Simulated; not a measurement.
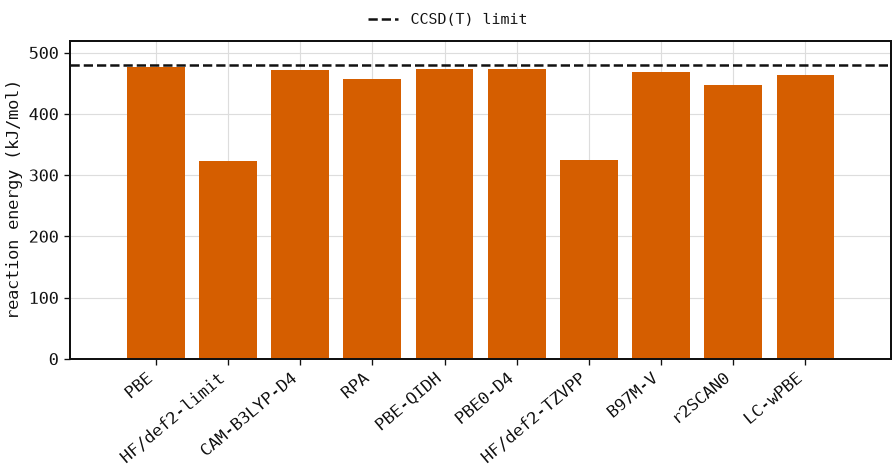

Electronic reaction energy of CH₄FGaS ([CH3][Ga]([F])[SH]) → CH₂ ([CH2]) [triplet] + GaH₂SF ([F][GaH][SH]) (SMILES in brackets) at several levels (functionals in def2-TZVPP unless a basis is named), isolated molecules at PBE0-D4 triple-zeta geometries, minima by their frequencies, no zero-point or thermal terms. The line is frozen-core CCSD(T) at the basis limit (MP2 extrapolated from triple and quadruple zeta, plus CCSD(T) less MP2 in a smaller set). RPA and PBE-QIDH hold a correlation term that converges slowly with the basis, so part of the distance to the limit is basis error. No dispersion term is added to PBE, PBE-QIDH, r2SCAN0 and LC-wPBE. The limit lies 13.9 kJ/mol from CCSD(T)/def2-TZVPP, so the line itself is uncertain by a part of that.

### What range do the values span, the line included?

From 323.1 kJ/mol (HF/def2-limit) to 480.4 kJ/mol (CCSD(T) limit).

### What do zero-point energy and temperature add?

Zero-point change −31.0 kJ/mol; at 298.15 K and 1 bar the CCSD(T) limit plus thermal terms gives an enthalpy of reaction of 453.7 and a free energy of 412.4 kJ/mol (harmonic PBE0-D4 modes, ideal gas).

Known limits of this run: no scalar relativity up to krypton; outer-core shells are correlated without core-valence functions, which makes the correlated values less sure; other spin states of the triplet species weren't compared here.
